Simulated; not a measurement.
**CH5BOSSi: single point in a Gaussian basis**

The task is a single point in a Gaussian basis, for CH5BOSSi. SMILES: [SiH3]OBC=S.

Computed with an electronic-structure code through its Python package. Level of theory: LC-ωPBE/def2-SVPD.

## 1. Starting point

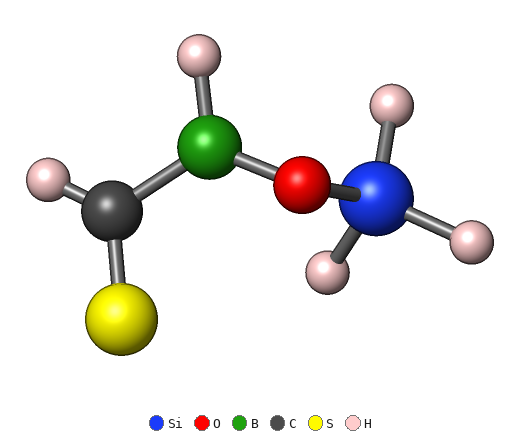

The structure that the script starts from, seen from a chosen angle (silicon blue, oxygen red, boron green, carbon dark grey, sulfur yellow, hydrogen pink).

The script holds or builds the structure itself.

## 2. The script

ch5bossi_energy.py

```python
import warnings

import dft as az


def main() -> None:
    warnings.simplefilter('ignore', az.DeckWarning)

    geometry_ang = [
        ('Si', (-1.043, -1.2968, 0.1432)),
        ('O', (-0.8372, 0.3069, 0.8082)),
        ('B', (0.5575, 0.6023, 0.6029)),
        ('C', (1.1688, 1.4763, -0.5962)),
        ('S', (0.1793, 1.9841, -1.5804)),
        ('H', (-2.5067, -1.602, 0.2895)),
        ('H', (-0.2371, -2.2486, 0.8311)),
        ('H', (-0.7274, -1.2265, -1.3109)),
        ('H', (1.3736, 0.2696, 1.4768)),
        ('H', (2.1554, 1.6836, -0.6613)),
    ]
    geometry = az.Crystal.molecule()
    for symbol, xyz in geometry_ang:
        geometry = geometry.atom(symbol, xyz)

    model = (
        geometry.calculation()
        .basis(gaussian='def2-SVPD')
        .functional('lc_wpbe')
    )
    r = model.session().plan(threads=1).execute().report

    print('reference energy %16.6f eV' % r['reference_energy_ev'])
    print('total energy     %16.6f eV' % r['free_energy_ev'])
    print('occupied (up, down):', r['n_occupied'], ' virtual:', r['n_virtual'], ' frozen:', r['n_frozen'])

    field = r['mean_field']
    print('<S^2> =', round(abs(field['state']['spin_squared']), 4), ' relativity:', field['relativity'])
    print('passes:', field['passes'])
    if 'symmetry' in field:
        print('occupied orbitals by irrep:', field['symmetry']['occupied'])


if __name__ == '__main__':
    main()
```

## 3. The run

Started as:

```sh
> python ch5bossi_energy.py
```

Standard output:

```text
reference energy    -22537.488588 eV
total energy        -22537.488588 eV
occupied (up, down): [27, 27]  virtual: [127, 127]  frozen: 0
<S^2> = 0.0  relativity: none
passes: {'evaluations': 18, 'products': 17}
occupied orbitals by irrep: [{'A': 27}, {'A': 27}]
```

Wall time 7.9 s (1 thread of Arm Neoverse V1, shared host); peak memory 0.38 GiB.

Lines on the test bed's own set-up are left out of the output.

## 4. Size and end state of the run

From the engine's report, whether the script printed it or not:

| item | value |
| --- | --- |
| SCF cycles in all | 20 |
| orbitals | 154 |
| total energy (eV) | -22537.48859 |

## 5. The command-line twin

The engine's input of that run, saved to a file, gives the whole log.

input.yaml

```yaml
crystal:
  periodic: [false, false, false]
  atoms:
    - { symbol: Si, position_ang: [-1.043, -1.2968, 0.1432] }
    - { symbol: O, position_ang: [-0.8372, 0.3069, 0.8082] }
    - { symbol: B, position_ang: [0.5575, 0.6023, 0.6029] }
    - { symbol: C, position_ang: [1.1688, 1.4763, -0.5962] }
    - { symbol: S, position_ang: [0.1793, 1.9841, -1.5804] }
    - { symbol: H, position_ang: [-2.5067, -1.602, 0.2895] }
    - { symbol: H, position_ang: [-0.2371, -2.2486, 0.8311] }
    - { symbol: H, position_ang: [-0.7274, -1.2265, -1.3109] }
    - { symbol: H, position_ang: [1.3736, 0.2696, 1.4768] }
    - { symbol: H, position_ang: [2.1554, 1.6836, -0.6613] }
basis:
  gaussian: { orbitals: def2-SVPD }
hamiltonian:
  xc: lc_wpbe
```

Started as:

```sh
> dft run input.yaml --threads 1 --pin off --max-ram 4096MiB --backend cpu --events-out ev --progress --plain --runs-dir out
```

Standard output:

```text
Warning: RAYON_NUM_THREADS=1 ignored (pool sized by the plan → 1); use --threads N
Engine: dft, aarch64-unknown-linux-gnu
Functional definition: LC-wPBE
  parameter omega = 0.4/bohr
  exchange = pbe_x_sr(omega) + exact_x_lr(omega)
  correlation = pbe_c
1331 factors; their error is unknown
690 factors; integrals over basis functions are off by at most 4.0e-5 eV
mean field evaluation 1: about -22533.3301 eV, gradient 4.6e1 eV
mean field evaluation 2: about -22531.8390 eV, gradient 5.7e1 eV
mean field evaluation 4: about -22537.5143 eV, gradient 2.4e0 eV
mean field evaluation 8: about -22537.5277 eV, gradient 1.2e-1 eV
mean field evaluation 16: about -22537.4886 eV, gradient 2.1e-4 eV
mean field -22537.48858780 eV, -828.2374291432 hartree, gradient 4.9e-5 eV, S^2 0.000000; 0 other end points of the search recorded, 0 dependent functions left out
reference -22537.48858781 eV, -828.2374291436 hartree; 27, 27 occupied and 127, 127 virtual orbitals, 1331 factors
Total energy: -22537.48858781 eV, -828.2374291436 hartree
```

Run time: 7.3 s. Hardware: 1 thread of Arm Neoverse V1, shared host; peak memory 0.32 GiB.

Script and command line differ by 0.000 meV in the energy.

## 6. Outcome

```
    quantity           value
total energy  -22537.4886 eV
```

**Reading.** The run converged in 20 cycles with 154 orbitals. The geometry is a force-field or estimated start, not a minimum of this method, and the basis set is short of its limit.
